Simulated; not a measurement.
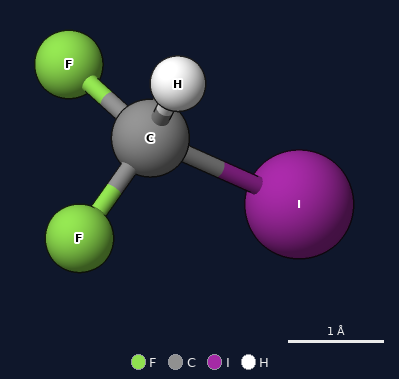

CHF$_{2}$I (coarse preliminary run), before the relaxation. A ball-and-stick model, seen from a free direction.

The start comes from a force field.

Method: RKS PBE-D4/def2-SVP.

Input file:
```yaml
crystal:
  periodic: [false, false, false]
  atoms:
    - {symbol: F, position_ang: [0.217100, -0.554400, 1.281800]}
    - {symbol: C, position_ang: [0.143600, 0.024500, 0.021600]}
    - {symbol: F, position_ang: [0.577100, -0.934000, -0.830400]}
    - {symbol: I, position_ang: [-1.733000, 0.527700, -0.494400]}
    - {symbol: H, position_ang: [0.845100, 0.862500, -0.020100]}
basis:
  gaussian: {orbitals: def2-SVP}
hamiltonian: {xc: pbe, dispersion: d4}
relax: {f_tol: 0.03, max_steps: 200}
```

> Predict the outcome.

The atom that moves furthest after the best rigid fit is I4 (0.13 Å). By element the largest moves are I 0.13 Å, C 0.09 Å, F 0.06 Å, H 0.02 Å. Near-neighbour distances that change, for instance: C2–I4 2.010 → 2.213 Å, F1–C2 1.389 → 1.340 Å, C2–H5 1.094 → 1.111 Å, C2–F3 1.354 → 1.339 Å. Among the angles between lasting bonds that change: I4–C2–H5 113.4° → 106.4°, F1–C2–F3 105.0° → 109.6°, F1–C2–I4 112.7° → 109.6°. Over 5 geometry steps the energy falls by 7.27 kcal/mol. Largest force component: 2.7 eV/Å at the start, 0.024 eV/Å at the end. The run took about 9 core-seconds on a shared host.

Step by step:

```
step  E − E(0), kcal/mol  largest force component, eV/Å
   0                0.00                         2.7200
   1               -6.09                         1.0860
   2               -7.06                         0.5558
   3               -7.21                         0.1851
   4               -7.27                         0.0555
   5               -7.27                         0.0243
```

The structure at the end:

```xyz
5

F     0.2154   -0.5436    1.2746
C     0.2076   -0.0355    0.0350
F     0.6355   -0.9619   -0.8327
I    -1.8469    0.5900   -0.4988
H     0.8383    0.8772   -0.0196
```

The end point in the same view:

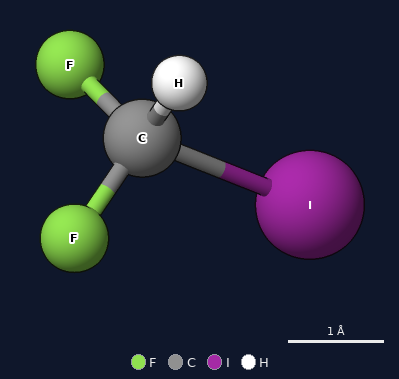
